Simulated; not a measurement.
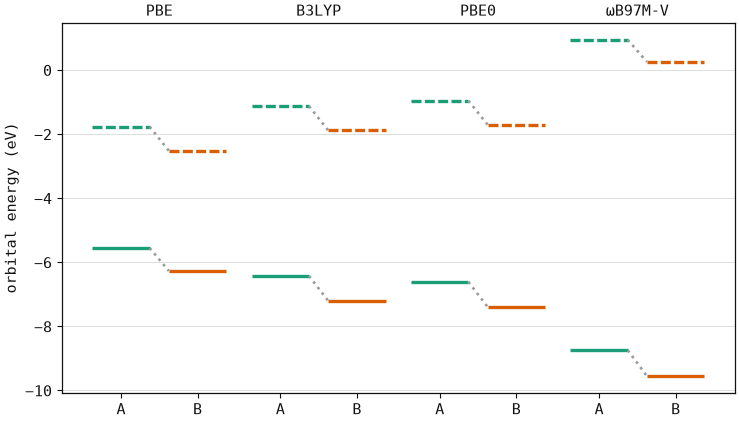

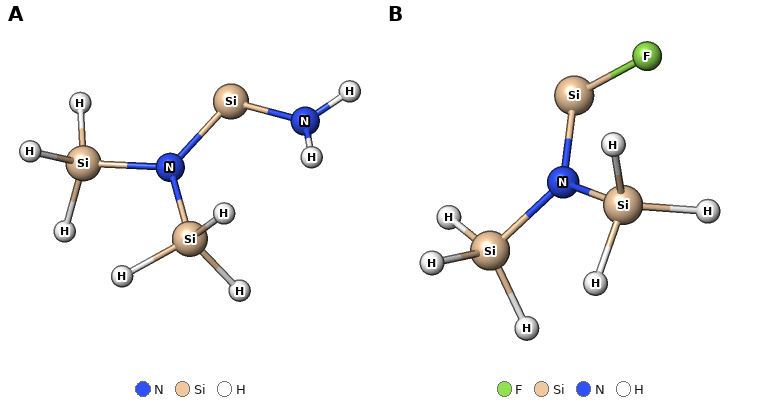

One change: A, Si₃N₂H₈ (SMILES N[Si]N([SiH3])[SiH3]), becomes B, Si₃NH₆F (SMILES F[Si]N([SiH3])[SiH3]). NH₂ on Si is replaced by F. HOMO (solid) and LUMO (dashed) computed in def2-TZVPP at PBE0-D4/def2-TZVP geometries, both minima by their frequencies, gas phase. Empty levels above zero depend strongly on the basis.

What does the change do to HOMO and LUMO?

Answer. PBE: the HOMO falls by 0.71 eV, the LUMO falls by 0.75 eV, and the separation goes from 3.79 to 3.75 eV. B3LYP: the HOMO falls by 0.77 eV, the LUMO falls by 0.75 eV, and the separation goes from 5.30 to 5.32 eV. PBE0: the HOMO falls by 0.78 eV, the LUMO falls by 0.74 eV, and the separation goes from 5.65 to 5.69 eV. ωB97M-V: the HOMO falls by 0.80 eV, the LUMO falls by 0.69 eV, and the separation goes from 9.69 to 9.81 eV.

Do the functionals agree on the effect?

Answer. They agree on the direction for both levels; the HOMO shift lies between −0.80 and −0.71 eV and the LUMO shift between −0.75 and −0.69 eV, while the separations themselves differ by up to 6.1 eV between functionals.

Known limits of this run: one conformer of each flexible molecule.
